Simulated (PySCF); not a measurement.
NMR shielding calculation, with input and output: C4H6OSSi

The run: NMR shielding calculation of C4H6OSSi. Method and program: GIAO BHandHLYP/pcSseg-1 NMR shielding, non-relativistic, IEF-PCM chloroform (PySCF 2.14.0).

The geometry comes from this level: GFN2-xTB. It belongs to a series of runs on one base structure; here: solvent chloroform; BHandHLYP/pcSseg-1. Figures and captions count atoms from 1; the log counts them from 0 in places.

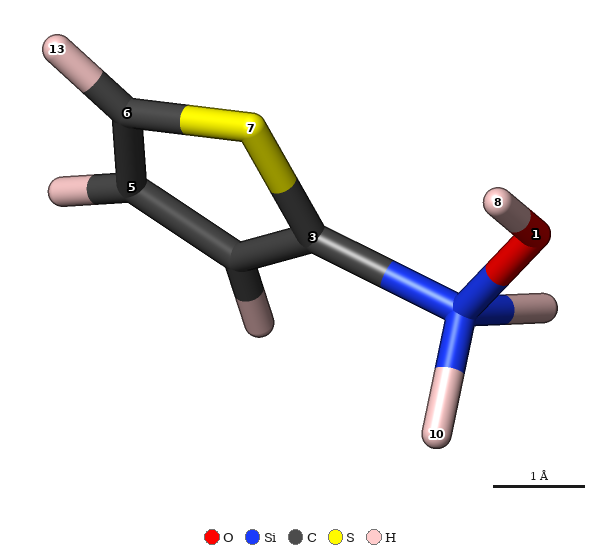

**Figure 1.** The structure as given in the input (stick view, seen at a tilt; atoms are numbered from 1 in the order of the input).

### Input
```
{"job": {"kind": "nmr", "xc": "BHandHLYP", "basis": "pcSseg-1", "solvent": "chloroform", "pop": false}, "charge": 0, "multiplicity": 1}
O     -2.740270     1.143828    -0.444396
Si    -2.017501    -0.271862    -0.123094
C     -0.154115    -0.053547     0.002648
C      0.768062    -0.908117     0.529703
C      2.097992    -0.442723     0.450325
C      2.183463     0.774146    -0.144731
S      0.641747     1.365296    -0.612582
H     -2.409588     1.748342    -1.103526
H     -2.588454    -0.636279     1.165738
H     -2.283459    -1.246752    -1.186290
H      0.493270    -1.851331     0.968359
H      2.949086    -0.986909     0.820222
H      3.055378     1.366395    -0.340104
```

The first line tells a small driver script what to run in PySCF; the rest is the geometry in Å.

Run on 1 CPU thread, shared host.

Launch command:
```bash
OMP_NUM_THREADS=1 python <driver script> task.json out
```

### Log
```
coarse grid: 12400 points
cycle   1  E = -918.6529290880  dE =  1.357e+00  |g| = 6.636e-01  |ddm| = 3.532e+00
cycle   2  E = -918.6488110449  dE =  4.118e-03  |g| = 7.234e-01  |ddm| = 1.052e+00
cycle   3  E = -918.7401926415  dE = -9.138e-02  |g| = 5.075e-02  |ddm| = 5.956e-01
cycle   4  E = -918.7407187187  dE = -5.261e-04  |g| = 2.264e-02  |ddm| = 7.290e-02
cycle   5  E = -918.7408322796  dE = -1.136e-04  |g| = 8.256e-03  |ddm| = 2.693e-02
cycle   6  E = -918.7408504247  dE = -1.815e-05  |g| = 1.679e-03  |ddm| = 9.077e-03
cycle   7  E = -918.7408513171  dE = -8.925e-07  |g| = 6.684e-04  |ddm| = 2.358e-03
final grid: 111944 points
cycle   8  E = -918.7808600142  dE = -1.132e-05  |g| = 2.609e-03  |ddm| = 1.124e-02
cycle   9  E = -918.7808602220  dE = -2.078e-07  |g| = 2.479e-03  |ddm| = 4.634e-03
cycle  10  E = -918.7808618220  dE = -1.600e-06  |g| = 2.703e-04  |ddm| = 2.359e-03
cycle  11  E = -918.7808618385  dE = -1.652e-08  |g| = 1.181e-04  |ddm| = 4.024e-04
cycle  12  E = -918.7808618420  dE = -3.497e-09  |g| = 4.514e-05  |ddm| = 1.613e-04
cycle  13  E = -918.7808618426  dE = -5.705e-10  |g| = 1.080e-05  |ddm| = 4.840e-05
```

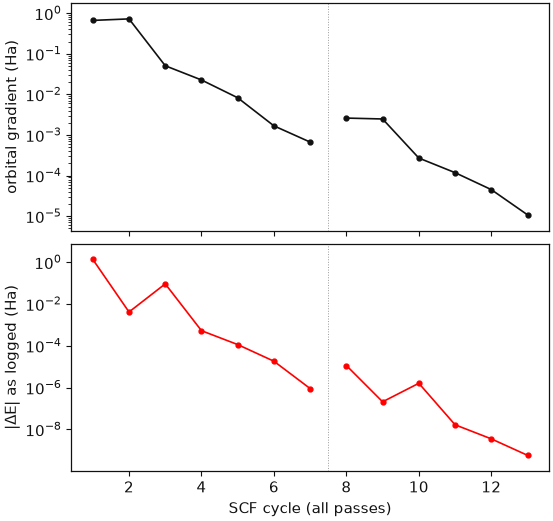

**Figure 2.** Convergence of the self-consistent field: orbital gradient and size of the energy change against the SCF cycle. The dotted line marks the change from a coarse to the final integration grid. The first 7 cycles use a coarse grid, the final grid takes over at cycle 8, and the field converges after 13 cycles in all.

```
converged SCF energy = -918.7808618426

GIAO shielding tensors (ppm)
atom      isotropic    diamagn.    paramagn.     s11        s22        s33       span
  0 O      328.216     388.590     -60.374    306.212    324.640    353.798     47.585
  1 Si     390.217     877.395    -487.178    357.282    366.750    446.618     89.336
  2 C       36.595     264.850    -228.255    -47.614     14.229    143.169    190.784
  3 C       45.328     252.453    -207.125    -52.180     33.298    154.865    207.045
  4 C       52.018     254.773    -202.755    -37.515     40.975    152.595    190.110
  5 C       41.648     262.040    -220.392    -56.037     32.401    148.581    204.618
  6 S      258.131    1058.328    -800.197     88.872    291.210    394.311    305.439
  7 H       29.526      31.206      -1.680     19.898     26.043     42.637     22.738
  8 H       26.745      29.031      -2.286     22.527     25.719     31.988      9.461
  9 H       26.497      28.915      -2.418     22.642     25.312     31.538      8.896
 10 H       24.417      32.179      -7.762     20.859     24.162     28.229      7.370
 11 H       24.429      30.376      -5.947     21.097     24.498     27.692      6.594
 12 H       24.139      30.829      -6.690     21.207     23.756     27.454      6.247
```

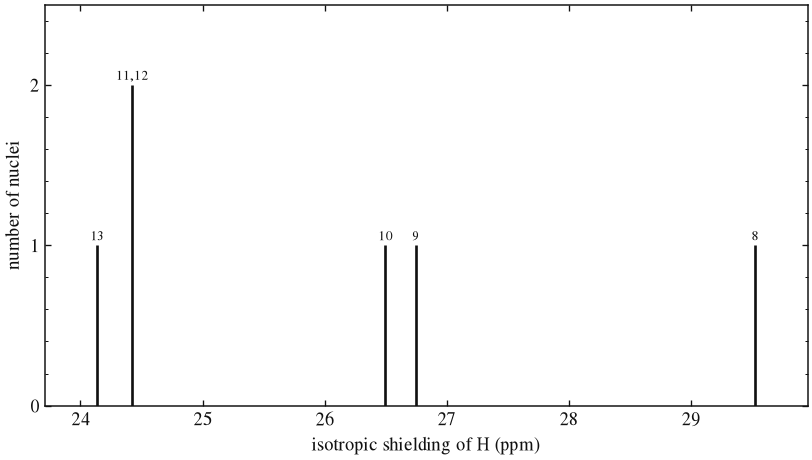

**Figure 3.** Isotropic shieldings of the hydrogen nuclei in this fixed geometry, labelled by atom number; shielding grows to the right, so chemical shift grows to the left. The least shielded is H13 (24.1 ppm), the most shielded H8 (29.5 ppm).

### Key numbers

```json
{"quantity": "outcome", "value": "converged"}
{"quantity": "total energy", "value": "−918.780862 hartree"}
{"quantity": "HOMO", "value": "−7.82 eV"}
{"quantity": "LUMO", "value": "0.31 eV"}
{"quantity": "dipole moment", "value": "2.05 D"}
{"quantity": "isotropic shielding, O", "value": "328.2 ppm"}
{"quantity": "isotropic shielding, Si", "value": "390.2 ppm"}
{"quantity": "isotropic shielding, C", "value": "36.6 to 52.0 ppm"}
{"quantity": "isotropic shielding, S", "value": "258.1 ppm"}
{"quantity": "isotropic shielding, H", "value": "24.1 to 29.5 ppm"}
{"quantity": "wall time", "value": "28 s"}
{"quantity": "peak memory", "value": "0.84 GiB"}
```

Settings chosen away from the usual ones: solvent chloroform; BHandHLYP/pcSseg-1.

Hardware used: one thread of Arm Neoverse N1. The machine was shared with other jobs.
